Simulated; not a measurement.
# Single-point calculation of GdBi

GdBi (Fm-3m, 2 atoms in the cell), computed with DFT PBE+U, scalar-relativistic, plane waves, PAW, Ueff = 6 eV on Gd f, spin-polarised.

The structure was built on a prototype by a generator; it need not be a known phase. Figures and captions count atoms from 1; the log counts them from 0 in places.

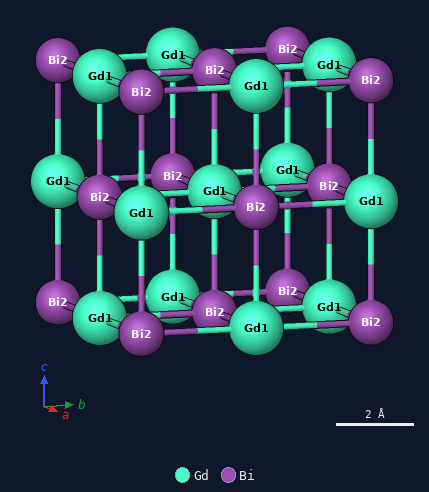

**Figure 1.** The structure as given in the input (ball-and-stick view of the cell 4 times as large as that of the calculation, set on its symmetry axes, seen slightly off an axis; atoms are numbered from 1 in the order of the input). An atom can appear more than once, as a periodic image. Near neighbours in the periodic cell (some may lie outside the picture): Gd has 6 Bi at 3.19 Å; Bi has 6 Gd at 3.19 Å.

Input file
```yaml
crystal:
  lattice:
    - [0.0, 3.188, 3.188]
    - [3.188, 0.0, 3.188]
    - [3.188, 3.188, 0.0]
  atoms:
    - { symbol: Gd, position: [0.5, 0.5, 0.5], spin: 7.0 }
    - { symbol: Bi, position: [0.0, 0.0, 0.0] }
basis:
  ecutwfc: 420
  ecutrho_ratio: 4
kpoints:
  mp_grid: { grid: [8, 8, 8] }
hamiltonian:
  xc: pbe
  hubbard: { sites: [{ species: Gd, l: f, u_eff: 6.0 }] }
scf:
  occupations: { method: gaussian, width: 0.05 }
  lower_state_search: "off"
output:
  forces: true
  stress: true
  eigenvalues: true
  populations: true
  hubbard: { sites: [{ species: Gd, l: f }] }
magnetization:
  spin_polarized: true
checkpoint:
  read: start.run
  write: ck
  compress: false
  write_wavefunctions: false
  write_every: 100000
```

Launch command:
```bash
dft run input.yaml --threads 4 --pin off --max-ram 9216MiB --backend cpu --events-out ev --progress --plain --runs-dir out
```

The program's output
```
Gd: projections on atomic orbitals take those of the free atom [Kr 4d10] 4f7 5s2 5p6 5d1 6s2, of charge +0.00 (hamiltonian.pseudopotentials.projection_atoms); the dataset's partial waves leave at most 2.5e-4 of an orbital's norm unspanned inside its sphere
Bi: projections on atomic orbitals take those of the free atom [Xe 4f14] 5d10 6s2 6p3, of charge +0.00 (hamiltonian.pseudopotentials.projection_atoms); the dataset's partial waves leave at most 4.7e-5 of an orbital's norm unspanned inside its sphere
Engine: dft, x86_64-unknown-linux-gnu
Pseudopotentials: kind: paw
Pseudopotential: Gd, paw, valence charge 18, recommended cutoff 420 eV (normal), Gd.paw
Pseudopotential: Bi, paw, valence charge 15, recommended cutoff 420 eV (normal), Bi.paw
Functional definition: PBE
  parameter kappa = 0.804
  parameter beta = 0.06672455060314922
  exchange = pbe_x(kappa = kappa, mu = beta*pi^2/3)
  correlation = pbe_c(beta = beta)
Crystal: 2 atoms, lattice volume = 64.801 Å³
Basis set: ecut = 420 eV, 1243 PW (Γ), exchange–correlation on 64×64×64 points (8 copies of the dense FFT grid, shifted against one another)
Bands: 24, of which v1, the nominal top of the filled ones, is band 17 counted from 1 (16 counted from 0)
Symmetry: 48 space group operations
Space group: Fm-3m (ITA 225), of the structure as read, at distance tolerance 4.0e-5 Å
Magnetic group: BNS 225.116 (UNI 1618), of the structure as read, at distance tolerance 4.0e-5 Å
k-points: 29 of 512
Non-local potential: Gd, projectors of the file, l = 0: 3, l = 1: 2, l = 2: 2, l = 3: 3
Non-local potential: Bi, projectors of the file, l = 0: 2, l = 1: 2, l = 2: 2, l = 3: 2
PAW form: soft (Blöchl's): semilocal exchange-correlation on the pseudo side does not see the compensation charge
PAW one-centre angular grid: Gd, 590 points (default); XC on 64 Gauss nodes
PAW one-centre angular grid: Bi, 590 points (default); XC on 64 Gauss nodes
Initial density: read from a saved state, or passed on in memory by an earlier SCF of this step, an earlier step, the calling program or the single point that the run made first
Stability of the state it starts from, as read at its close in the collinear treatment: not read negative (Ritz values of 1 − χ₀K, real part plus size of imaginary part, from 0.80 to 0.98, by its mixing steps under the symmetry group of the SCF that read it); its run was given moments
Starting moments: Σ|m| = 7 μB on 1 of 2 sites; this step starts from the density that it was given
Initial wavefunctions: pseudopotential atomic-orbital guess
Functional: x = pbe(κ = 0.804, μ = 0.2195149727645171), c = pbe(β = 0.06672455060314922)
iter 1 solved again at ethr=1.23e-6 eV; its pass at ethr=3.10e-3 eV (dr2=4.06e-4 eV) is discarded
SCF iter   1: F=—  HF=-21730.428387 eV  |F-HF|=—  |Δ(HF+E_count)|=         —  Δρ=4.92e-4 (↑4.92e-4 ↓2.40e-4)  dr2=4.82e-4  dr2_m=3.83e-5  M=7.022 μB ∫|m|=7.211 μB  β_m=0.30  ethr=1.23e-6  ⟨swp⟩=3.2  Hψ=9092  notcnv=0
preconditioner: auto → Kerker (q_TF=auto, 2.438 Å⁻¹)  [metal: Δε(μ)=0.041 eV  Ē_g=16.960 eV  σ=0.050 eV  W_gap=0.41  n_scr=14 (ndim 8)  ℏωp=25.7 eV  f_vac=0.000  D(μ)=0.65/eV (n_scr^D=0)]
spin=Collinear: Kerker preconditioning applied to the charge; magnetization (m = ρ↑ − ρ↓) channel mixes plain (no charge-response kernel on spin).
SCF iter   2: F=—  HF=-21730.428392 eV  |F-HF|=—  |Δ(HF+E_count)|=   5.16e-6  Δρ=3.83e-4 (↑3.83e-4 ↓1.79e-4)  dr2=2.91e-4  dr2_m=2.20e-5  M=7.023 μB ∫|m|=7.213 μB  β_m=0.65  ethr=1.23e-6  ⟨swp⟩=1.1  Hψ=1401  notcnv=0
SCF iter   3: F=—  HF=-21730.428418 eV  |F-HF|=—  |Δ(HF+E_count)|=   2.59e-5  Δρ=5.67e-5 (↑5.67e-5 ↓3.57e-5)  dr2=5.90e-6  dr2_m=3.30e-7  M=7.025 μB ∫|m|=7.219 μB  β_m=0.63  ethr=8.81e-7  ⟨swp⟩=2.0  Hψ=1820  notcnv=0
SCF iter   4: F=—  HF=-21730.428407 eV  |F-HF|=—  |Δ(HF+E_count)|=   1.06e-5  Δρ=2.83e-5 (↑2.83e-5 ↓2.17e-5)  dr2=1.30e-6  dr2_m=1.26e-7  M=7.025 μB ∫|m|=7.219 μB  β_m=0.73  ethr=1.79e-8  ⟨swp⟩=2.2  Hψ=2347  notcnv=0
SCF iter   5: F=—  HF=-21730.428408 eV  |F-HF|=—  |Δ(HF+E_count)|=   8.70e-7  Δρ=8.19e-6 (↑8.19e-6 ↓6.45e-6)  dr2=2.15e-7  dr2_m=4.08e-9  M=7.025 μB ∫|m|=7.220 μB  β_m=0.87  ethr=3.93e-9  ⟨swp⟩=2.0  Hψ=1833  notcnv=0
SCF iter   6: F=-21730.428408 eV  HF=-21730.428408 eV  |F-HF|=1.27e-9  |Δ(HF+E_count)|=   8.03e-8  Δρ=2.81e-6 (↑2.30e-6 ↓2.81e-6)  dr2=2.64e-8  dr2_m=4.61e-10  M=7.025 μB ∫|m|=7.220 μB  ethr=3.03e-10  ⟨swp⟩=4.9  Hψ=5516  notcnv=0
SCF 1 converged in 6 iterations: F = -21730.428408 eV  dr2 = 2.64e-8
  greatest PAW one-centre occupation: 0.998 electrons in one spin orbital (limit 2), on the Gd atom at site 0 (counted from 0), in its partial waves of l = 0
SCF converged after 6 iterations
Magnetization: 7.0251 μB (20.0125 up, 12.9875 down)
Absolute magnetization: 7.2212 μB (∫|ρ↑−ρ↓|, with the PAW one-centre terms)
Spin contamination: 0.0172 ħ² per cell (⟨S²⟩ above its minimum at these occupations)
Per-site moments (μB) at R_I (Å): [(7.066902937814157, 1.31505), (-0.07457174028570424, 1.31505)]
Free energy (F): -21730.428408 eV
Harris-Foulkes:  -21730.428408 eV  (|F-HF|=1.27e-9)
Internal energy: -21730.427580 eV  (E = F + TS)
E sigma→0 (E₀):  -21730.427994 eV
Entropy (-TS):   -0.000829 eV (-0.414 meV/atom)
Fermi energy:    11.577769 eV
--- Per-component energies (eV) ---
  E_band       = -151.176892
  E_kinetic    = 708.127273
  E_local      = -3660.748755  (includes V_loc(G=0)·N_el)
  E_nonlocal   = 842.533680
  E_hartree    = 1382.712217
  E_xc         = -385.004720
  E_vxc        = -398.067791  (∫ρ·V_xc dr)
  E_hubbard    = 0.072142  (on-site DFT+U / exact-exchange correction)
  E_vhub       = -20.914183  (the Hubbard potential's part of the band-sum identity)
  E_paw        = -17111.316313  (= ΣΔE_a)
  E_vpaw       = -387.535969  (= ΣTr[D̂ρ^β])
  E_aug_tail   = -0.000441  (compensation charges beyond the density's cutoff)
  E_ewald      = -3506.802662
  E_smearing   = -0.000829  (= −TS)
  E_closure    = 0.000000  (closes the sum)
  Σ components = -21730.428408   (vs F -21730.428408, Δ=0.00e0)
--- Forces (eV/Å), atoms counted from 1 ---
  atom   1  Gd     0.00000000    -0.00000000    -0.00000000
  atom   2  Bi    -0.00000000     0.00000000     0.00000000
  max |Σ_I F_I| component: 3.79e-29 eV/Å
--- Stress (GPa, compression-positive) ---
        0.552370       0.000000      -0.000000
       -0.000000       0.552370      -0.000000
        0.000000       0.000000       0.552370
  P = ⅓ Tr σ = 0.5524 GPa (5.524 kbar)
--- Band table (eV; the first three rows and the last of 58) ---
  k-point 0 ↑: bands = ["-34.3451", "-11.6476", "-11.6476", "-11.6476", "-10.3663", "-10.3663", "-10.3111", "-10.3111", "-10.3111", "0.5206", "2.9216", "2.9284", "2.9284", "2.9284", "2.9551", "2.9551", "2.9551", "12.3503", "12.3503", "12.3503", "12.5287", "12.5287", "12.5287", "13.0142"]
  k-point 1 ↑: bands = ["-34.3447", "-11.6626", "-11.6619", "-11.6619", "-10.3501", "-10.3501", "-10.3094", "-10.3094", "-10.3089", "0.6473", "2.9239", "2.9322", "2.9322", "2.9345", "2.9525", "2.9525", "2.9553", "10.7961", "11.4202", "11.4202", "12.5998", "12.5998", "12.7208", "14.2666"]
  k-point 2 ↑: bands = ["-34.3438", "-11.6985", "-11.6950", "-11.6950", "-10.3152", "-10.3152", "-10.3036", "-10.3024", "-10.3024", "0.9771", "2.9291", "2.9407", "2.9407", "2.9470", "2.9470", "2.9557", "2.9584", "9.1061", "10.4787", "10.4787", "12.9201", "13.0238", "13.0238", "15.8743"]
  k-point 28 ↓: bands = ["-31.2309", "-10.4628", "-10.3771", "-10.3278", "-10.3278", "-10.3125", "-9.4407", "-9.4407", "-9.3227", "1.4549", "9.4468", "9.4758", "9.4758", "13.7885", "13.7885", "14.1888", "14.1888", "14.2074", "14.2441", "14.2533", "14.6200", "14.6200", "14.7591", "15.5440"]
Occupation matrices written to [file]
--- Löwdin populations: 2 sites ---
  site symbol       q [e]    m [muB]
     0     Gd     17.5408     7.1615
     1     Bi     15.4181    -0.1383
  spilling = 0.001245 (of n_electrons = 33.000000)
--- Occupation matrices: 1 shell (run DFT+U table (all-electron-ortho-atomic); ε = 1.80e-4) ---
  Gd0 f_4F: site group Oh (m-3m)
  Gd0 f_4F up     Tr n = 6.9977  λ = 1.000 1.000 1.000 1.000 1.000 1.000 1.000  [3× z3 0.33 (T1u 1.00) T1u(1.00) | 4× z(x2-y2) 0.25 (T2u 0.75) T2u(0.75)]
  Gd0 f_4F dn     Tr n = 0.0218  λ = 0.000 0.002 0.002 0.002 0.005 0.005 0.005  [xyz 1.00 (A2u 1.00) A2u(1.00) | 3× z(x2-y2) 0.33 (T2u 1.00) T2u(1.00) | 3× z3 0.33 (T1u 1.00) T1u(1.00)]
  Tr n, λ and their labels are of the run-group-symmetrised matrices; stabiliser: 48 of 96 elements of G0×{1,Θ} (closed), max defect 4.1e-15 at τ = 3.8e-5
```

File populations.tsv
```
# site	symbol	l	j	q_up	q_dn
# orbitals = lowdin
# n_electrons = 33.000000
# spilling = 0.001245
# projection_atom_Gd: [Kr 4d10] 4f7 5s2 5p6 5d1 6s2
# projection_atom_Bi: [Xe 4f14] 5d10 6s2 6p3
0	Gd	0_5S	-	0.987838	0.990341
0	Gd	0_6S	-	0.232360	0.220978
0	Gd	1_5P	-	2.993355	2.990986
0	Gd	2_5D	-	1.139323	0.961865
0	Gd	3_4F	-	6.998247	0.025488
1	Bi	0_6S	-	0.828440	0.834000
1	Bi	1_6P	-	1.817495	1.950748
1	Bi	2_5D	-	4.993981	4.993466
```

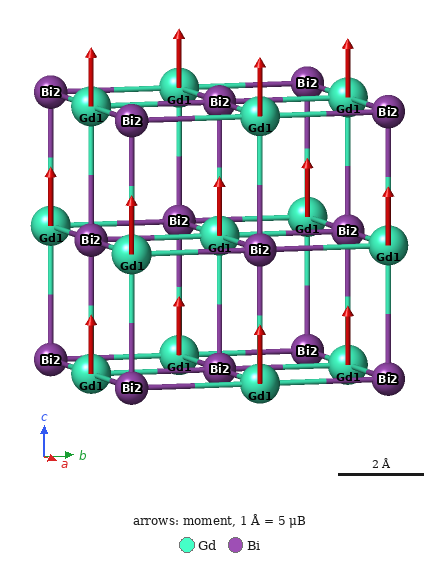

**Figure 2.** Magnetic moments of the sites as red arrows (ball-and-stick view of the cell 4 times as large as that of the calculation, set on its symmetry axes, seen slightly off an axis; atoms are numbered from 1 in the order of the input); small moments hardly show. The run is collinear, so the axis drawn is arbitrary. Site moments: Gd1 (7.07 μB); Bi2 (−0.07 μB). They are counted near the atoms and needn't add up to the moment of the cell.

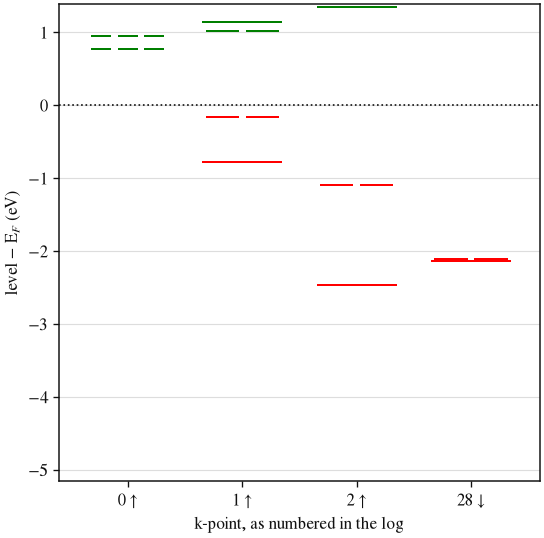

**Figure 3.** Kohn–Sham levels near the Fermi level (dotted) at the few k-points that the log prints; levels within 0.02 eV of each other stand side by side. The system is metallic on the full mesh.

Summary

- outcome: converged
- space group (tolerance 0.01 Å): Fm-3m (225)
- electrons treated: 33
- free energy: −21730.4284 eV
- Fermi energy: 11.578 eV
- gap on the k-point mesh: none (metallic)
- net moment of the cell: 7.03 μB
- integrated absolute moment: 7.22 μB
- pressure: 0.55 GPa
- largest force (length of the vector): under 0.001 eV/Å
- hardware: 4 threads of Intel Xeon (Granite Rapids), 16 GiB of memory available, shared host
- wall time: 1.2 s (CPU time 4 s)
- peak memory: 0.54 GiB

DFT+U on an f shell has many self-consistent states, and spin–orbit coupling is left out here.
